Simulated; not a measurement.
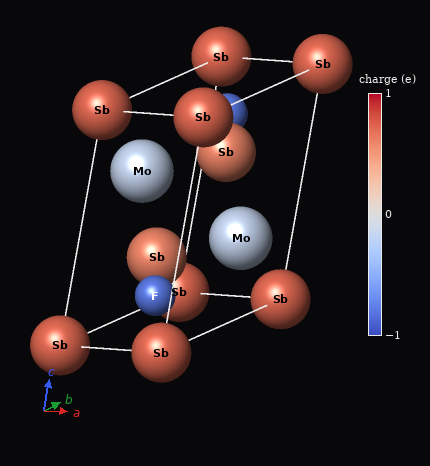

We look at a spheres-only model of the crystal slightly off an axis. The wireframe shows the simulation cell. The atoms of this Sb$_{3}$Mo$_{2}$F$_{2}$ cell are coloured by their Bader charge.

Run with DFT, PAW plane waves, PBE+U and these settings: 420 eV cutoff, a 7×7×4 grid in reciprocal space, Fermi-Dirac smearing of 0.1 eV, U_eff = 3.60 eV on Mo d, no spin polarisation. The pressure of the cell is 60 GPa.

> Describe the charge distribution among the elements.

Most positive: Sb; most negative: F. Charges: about Sb +0.6 to +0.7 e; Mo -0.2 e; F -0.8 e.

The model is a generated cell, made by putting these elements into a known structure type (the compound may or may not exist in this form); its atoms and cell weren't optimised. It was run through an electronic-structure code as a DFT input.

At this level of theory the cell isn't at rest (compressed, at 60 GPa and force components up to 8.7 eV/Å), so its distances can differ from those at equilibrium, the more so the softer the solid.

Timing: the run behind this (7 atoms in its input) took 2.5 min of wall time on one thread (processor not recorded). The program was a development build.
